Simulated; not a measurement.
# C2H3AlF2 (SMILES C=[CH][Al]([F])[F]): HF/STO-3G

Aim: the electronic atomisation energy of C2H3AlF2 at HF/STO-3G, from 5 runs. 

Program for the calculation: unnamed code.

68 further runs of the same task are left out: 68 set aside as unsound or not needed.

## (1) Starting point

The species is C2H3AlF2 (8 atoms), meant as a singlet with charge 0. SMILES: `C=[CH][Al]([F])[F]`. The coordinates come from a PBE0-D4/def2-TZVP relaxation.

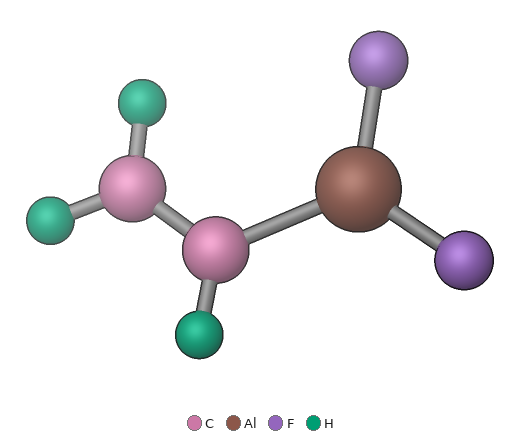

The structure, seen from a chosen angle (carbon pink, aluminium brown, fluorine purple, hydrogen teal).

## (2) The energy at HF/STO-3G

Contents of input.yaml:

```yaml
crystal:
  periodic: [false, false, false]
  atoms:
    - {symbol: C, position_ang: [0.445300, 0.001300, 1.323800]}
    - {symbol: C, position_ang: [-0.228200, -0.569400, 0.322600]}
    - {symbol: Al, position_ang: [-0.280600, 0.251400, -1.407900]}
    - {symbol: F, position_ang: [-1.090500, -0.401900, -2.677800]}
    - {symbol: F, position_ang: [0.509600, 1.669800, -1.660300]}
    - {symbol: H, position_ang: [0.981300, 0.938700, 1.198400]}
    - {symbol: H, position_ang: [0.494600, -0.438800, 2.317600]}
    - {symbol: H, position_ang: [-0.739400, -1.508200, 0.528100]}
basis:
  gaussian:
    orbitals: STO-3G
hamiltonian:
  xc: hf
accuracy: high
output: {orbitals: {seedname: orbitals}}
```

Command:

```bash
$ dft run input.yaml --threads 1 --pin off --max-ram 3480MiB --events-out events.jsonl --progress --plain --runs-dir runs
```

What it wrote:

```text
Warning: RAYON_NUM_THREADS=1 ignored (pool sized by the plan → 1); use --threads N
Functional definition: HF
  name "HF"
  exchange = exact_x
  correlation = 0
639 factors; integrals over basis functions are off by at most 3.4e-8 eV
mean field evaluation 1: about -13920.6921 eV, gradient 2.7e1 eV
mean field evaluation 2: about -13920.7693 eV, gradient 2.7e1 eV
mean field evaluation 4: about -13924.0250 eV, gradient 2.0e0 eV
mean field evaluation 8: about -13924.0424 eV, gradient 4.0e-2 eV
mean field -13924.04241127 eV, -511.6991205593 hartree, gradient 9.9e-8 eV, S^2 0.000000; 0 other end points of the search recorded, 0 dependent functions left out
reference -13924.04241127 eV, -511.6991205593 hartree; 23, 23 occupied and 9, 9 virtual orbitals, 639 factors
Total energy: -13924.04241127 eV, -511.6991205593 hartree
```

Wall time 0.18 s (1 thread of AMD EPYC 9R45 (Zen 5), shared host).

## (3) The Al atom

Contents of run.yaml:

```yaml
crystal:
  periodic: [false, false, false]
  atoms:
    - {symbol: Al, position_ang: [0.000000, 0.000000, 0.000000]}
basis:
  gaussian: {orbitals: STO-3G}
magnetization: {spin_polarized: true, initial_magnetization: 1}
hamiltonian: {xc: hf}
accuracy: high
```

Run the same way, it converges to -238.85836 Eh (log not shown).

## (4) The C atom

Contents of molecule.yaml:

```yaml
crystal:
  periodic: [false, false, false]
  atoms:
    - {symbol: C, position_ang: [0.000000, 0.000000, 0.000000]}
basis:
  gaussian: {orbitals: STO-3G}
accuracy: high
magnetization: {spin_polarized: true, initial_magnetization: 2}
hamiltonian: {xc: hf}
```

Command:

```bash
$ dft run molecule.yaml --threads 1 --pin off --max-ram 3480MiB --events-out events.jsonl --progress --plain --runs-dir runs
```

What it wrote:

```text
Warning: RAYON_NUM_THREADS=1 ignored (pool sized by the plan → 1); use --threads N
[... 4 set-up lines as earlier in the session ...]
15 factors; integrals over basis functions are off by at most 9.8e-10 eV
mean field evaluation 1: about -1012.2198 eV, gradient 0.0e0 eV
mean field evaluation 2: about -1012.2198 eV, gradient 0.0e0 eV
mean field -1012.21982732 eV, -37.1983925466 hartree, gradient 0.0e0 eV, S^2 2.000000; 2 other end points of the search recorded, 0 dependent functions left out
reference -1012.21982732 eV, -37.1983925466 hartree; 4, 2 occupied and 1, 3 virtual orbitals, 15 factors
Total energy: -1012.21982732 eV, -37.1983925466 hartree
```

It took 0.02 s on 1 thread of AMD EPYC 9R45 (Zen 5), shared host.

## (5) The F atom at the same level

Contents of job.yaml:

```yaml
crystal:
  periodic: [false, false, false]
  atoms:
    - {symbol: F, position_ang: [0.000000, 0.000000, 0.000000]}
basis:
  gaussian:
    orbitals: STO-3G
magnetization:
  spin_polarized: true
  initial_magnetization: 1
hamiltonian:
  xc: hf
accuracy: high
```

Run the same way, it converges to -97.98651 Eh (log not shown).

## (6) The H atom, same level

Contents of job.yaml:

```yaml
crystal:
  periodic: [false, false, false]
  atoms:
    - {symbol: H, position_ang: [0.000000, 0.000000, 0.000000]}
basis:
  gaussian:
    orbitals: STO-3G
hamiltonian:
  xc: hf
magnetization:
  spin_polarized: true
  initial_magnetization: 1
accuracy: high
```

Command:

```bash
$ dft run job.yaml --threads 1 --pin off --max-ram 3480MiB --events-out events.jsonl --progress --plain --runs-dir runs
```

What it wrote:

```text
Warning: RAYON_NUM_THREADS=1 ignored (pool sized by the plan → 1); use --threads N
[... 4 set-up lines as earlier in the session ...]
1 factors; integrals over basis functions are off by at most 4.6e-10 eV
mean field evaluation 1: about -12.6963 eV, gradient 0.0e0 eV
mean field evaluation 2: about -12.6963 eV, gradient 0.0e0 eV
mean field -12.69633895 eV, -0.4665818504 hartree, gradient 0.0e0 eV, S^2 0.750000; 0 other end points of the search recorded, 0 dependent functions left out
reference -12.69633895 eV, -0.4665818504 hartree; 1, 0 occupied and 0, 1 virtual orbitals, 1 factors
Total energy: -12.69633895 eV, -0.4665818504 hartree
```

Run time: 0.02 s. Hardware: 1 thread of AMD EPYC 9R45 (Zen 5), shared host.

## (7) What came out

Level: HF/STO-3G.

| quantity | value |
| --- | --- |
| molecule: total energy | -511.69912 Eh |
| molecule: HOMO energy | -8.46 eV |
| molecule: LUMO energy | 7.74 eV |
| molecule: HOMO–LUMO gap | 16.20 eV |
| Al atom: total energy | -238.85836 Eh |
| Al atom: ⟨S²⟩ | 0.750 |
| C atom: total energy | -37.19839 Eh |
| C atom: ⟨S²⟩ | 2.000 |
| F atom: total energy | -97.98651 Eh |
| F atom: ⟨S²⟩ | 0.750 |
| H atom: total energy | -0.46658 Eh |
| H atom: ⟨S²⟩ | 0.750 |
| electronic atomisation energy | 29.149 eV |

In words: Taking the molecule apart into free atoms costs 29.15 eV (672 kcal/mol), before zero-point energy and without spin-orbit coupling. Hartree–Fock lacks the correlation of the bonding pairs, which as a rule makes this value much too low; in minimal bases other errors can mask that. In a minimal basis such a difference can be off by several eV, whatever the method.
